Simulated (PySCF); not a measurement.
C$_{2}$H$_{8}$AlNO: NMR shielding calculation

C$_{2}$H$_{8}$AlNO, computed with GIAO PBE0/aug-cc-pVDZ NMR shielding, non-relativistic, gas phase (PySCF 2.14.0).

The geometry comes from this level: PBE0-D3(BJ)/def2-SVP. Figures and captions count atoms from 1; the log counts them from 0 in places.

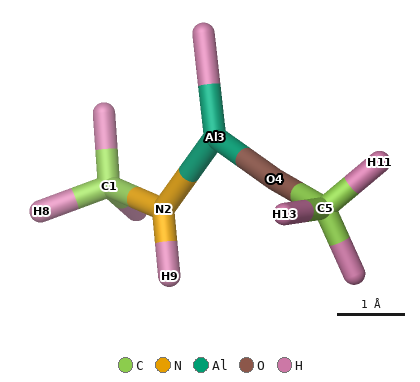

*The input geometry (stick view, seen at a tilt; atoms are numbered from 1 in the order of the input). Sticks mark near contacts.*

Summary:

| quantity | value |
| --- | --- |
| outcome | converged |
| total energy | −453.145716 hartree |
| HOMO | −6.61 eV |
| LUMO | −0.19 eV |
| dipole moment | 0.91 D |
| isotropic shielding, C | 143.9 to 167.2 ppm |
| isotropic shielding, N | 223.5 ppm |
| isotropic shielding, Al | 499.1 ppm |
| isotropic shielding, O | 319.6 ppm |
| isotropic shielding, H | 26.9 to 30.6 ppm |
| hardware | 1 CPU thread, shared host |
| wall time | 14 s |
| peak memory | 0.91 GiB |

The input:
```
{"job": {"kind": "nmr", "xc": "PBE0", "basis": "aug-cc-pVDZ", "pop": true}, "charge": 0, "multiplicity": 1}
C     -2.639573    -0.374674    -0.480254
N     -1.198617    -0.445260    -0.483553
Al    -0.065671     0.566551     0.431934
O      1.578198     0.298862     0.268355
C      2.940388     0.147693     0.210250
H     -2.978794     0.434940     0.186312
H     -3.064134    -0.159927    -1.479205
H     -3.117884    -1.303923    -0.116742
H     -0.848686    -1.180634    -1.089500
H     -0.636999     1.695121     1.378204
H      3.466680     1.114018     0.324083
H      3.261198    -0.290218    -0.753600
H      3.309474    -0.520793     1.010564
```

The first line tells a small driver script what to run in PySCF; the rest is the geometry in Å.

Command:
```bash
OMP_NUM_THREADS=1 python <driver script> task.json out
```

Log:
```
coarse grid: 10904 points
cycle   1  E = -453.0107828077  dE =  3.345e-01  |g| = 7.817e-01  |ddm| = 7.473e+00
cycle   2  E = -452.7584700842  dE =  2.523e-01  |g| = 1.354e+00  |ddm| = 2.716e+00
cycle   3  E = -453.1341253067  dE = -3.757e-01  |g| = 9.364e-02  |ddm| = 1.598e+00
cycle   4  E = -453.1349856764  dE = -8.604e-04  |g| = 6.871e-02  |ddm| = 2.184e-01
cycle   5  E = -453.1360289461  dE = -1.043e-03  |g| = 1.157e-02  |ddm| = 1.089e-01
cycle   6  E = -453.1360574145  dE = -2.847e-05  |g| = 3.151e-03  |ddm| = 2.223e-02
cycle   7  E = -453.1360597449  dE = -2.330e-06  |g| = 4.350e-04  |ddm| = 5.702e-03
final grid: 99488 points
cycle   8  E = -453.1456968494  dE = -1.373e-05  |g| = 9.389e-03  |ddm| = 9.401e-02
cycle   9  E = -453.1456756977  dE =  2.115e-05  |g| = 1.380e-02  |ddm| = 3.440e-02
cycle  10  E = -453.1457157858  dE = -4.009e-05  |g| = 1.564e-03  |ddm| = 1.942e-02
cycle  11  E = -453.1457163433  dE = -5.575e-07  |g| = 1.320e-04  |ddm| = 2.451e-03
cycle  12  E = -453.1457163474  dE = -4.126e-09  |g| = 4.215e-05  |ddm| = 4.281e-04
cycle  13  E = -453.1457163478  dE = -3.095e-10  |g| = 2.431e-05  |ddm| = 1.148e-04
```

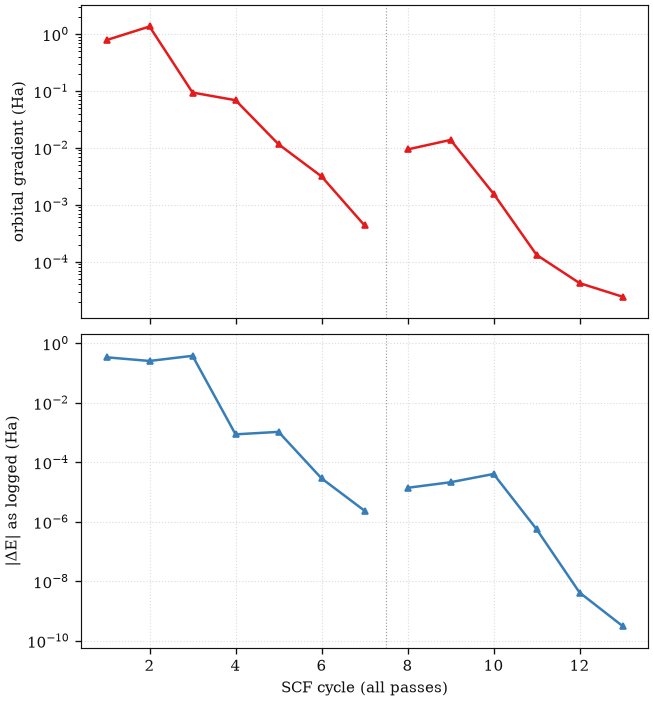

*Convergence of the self-consistent field: orbital gradient and size of the energy change against the SCF cycle. The dotted line marks the change from a coarse to the final integration grid.*

The first 7 cycles use a coarse grid, the final grid takes over at cycle 8, and the field converges after 13 cycles in all.

```
converged SCF energy = -453.1457163478

GIAO shielding tensors (ppm)
atom      isotropic    diamagn.    paramagn.     s11        s22        s33       span
  0 C      167.199     204.250     -37.051    143.066    162.560    195.971     52.905
  1 N      223.502     292.917     -69.415    172.126    231.487    266.891     94.766
  2 Al     499.070     801.562    -302.492    459.021    483.122    555.069     96.048
  3 O      319.619     380.848     -61.230    273.172    330.754    354.931     81.759
  4 C      143.902     193.974     -50.073    116.488    118.553    196.664     80.177
  5 H       28.586      27.259       1.326     24.665     27.514     33.579      8.913
  6 H       28.669      26.152       2.518     23.517     26.819     35.672     12.155
  7 H       28.666      26.091       2.574     23.502     26.815     35.680     12.178
  8 H       30.570      34.496      -3.926     23.395     30.133     38.181     14.786
  9 H       26.950      25.321       1.629     23.246     25.523     32.080      8.834
 10 H       27.419      28.397      -0.978     23.235     25.265     33.758     10.522
 11 H       27.533      28.526      -0.993     23.215     25.465     33.920     10.705
 12 H       27.510      28.045      -0.536     23.336     25.296     33.897     10.562
```

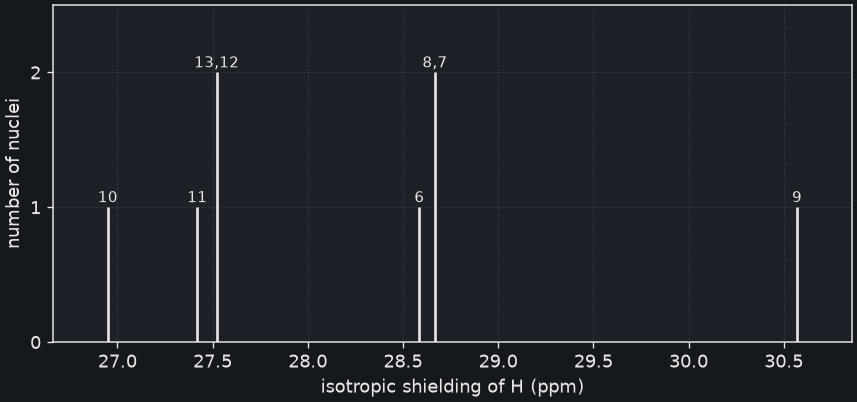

*Isotropic shieldings of the hydrogen nuclei in this fixed geometry, labelled by atom number; shielding grows to the right, so chemical shift grows to the left.*

The least shielded is H10 (26.9 ppm), the most shielded H9 (30.6 ppm).

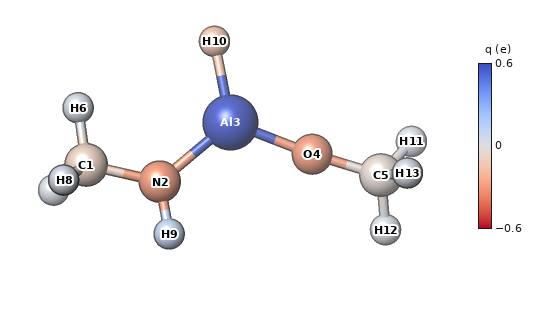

*Hirshfeld charges, as the colour of each atom (ball-and-stick view, seen at a tilt; atoms are numbered from 1 in the order of the input).*

By element: C −0.08 to −0.04, N −0.31, Al +0.57, O −0.32 and H −0.16 to +0.11 e.

Hardware used: one thread of Arm Neoverse V2. The machine was shared with other jobs.
